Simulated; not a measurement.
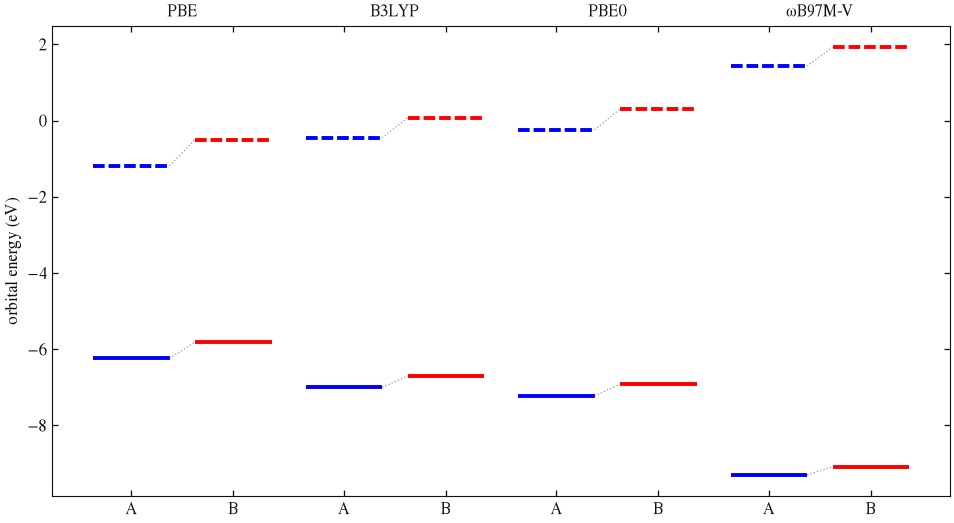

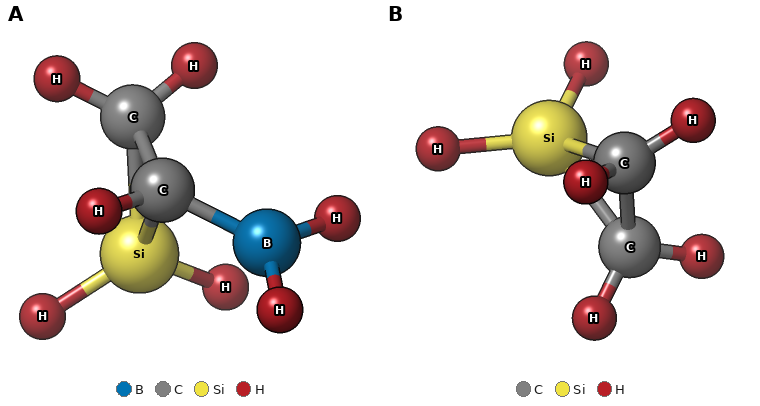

One change: A, C₂H₇BSi (SMILES B[C@H]1C[SiH2]1), becomes B, C₂H₆Si (SMILES C1C[SiH2]1). BH₂ on C is replaced by H. HOMO (solid) and LUMO (dashed) computed in def2-TZVPP at PBE0-D4/def2-TZVP geometries, both minima by their frequencies, gas phase. Empty levels above zero depend strongly on the basis.

### What does the change do to HOMO and LUMO?

PBE: the HOMO rises by 0.44 eV, the LUMO rises by 0.68 eV, and the separation goes from 5.06 to 5.30 eV. B3LYP: the HOMO rises by 0.29 eV, the LUMO rises by 0.52 eV, and the separation goes from 6.55 to 6.78 eV. PBE0: the HOMO rises by 0.31 eV, the LUMO rises by 0.55 eV, and the separation goes from 6.98 to 7.22 eV. ωB97M-V: the HOMO rises by 0.21 eV, the LUMO rises by 0.49 eV, and the separation goes from 10.73 to 11.01 eV.

### Do the functionals agree on the effect?

They agree on the direction for both levels; the HOMO shift lies between 0.21 and 0.44 eV and the LUMO shift between 0.49 and 0.68 eV, while the separations themselves differ by up to 5.7 eV between functionals.
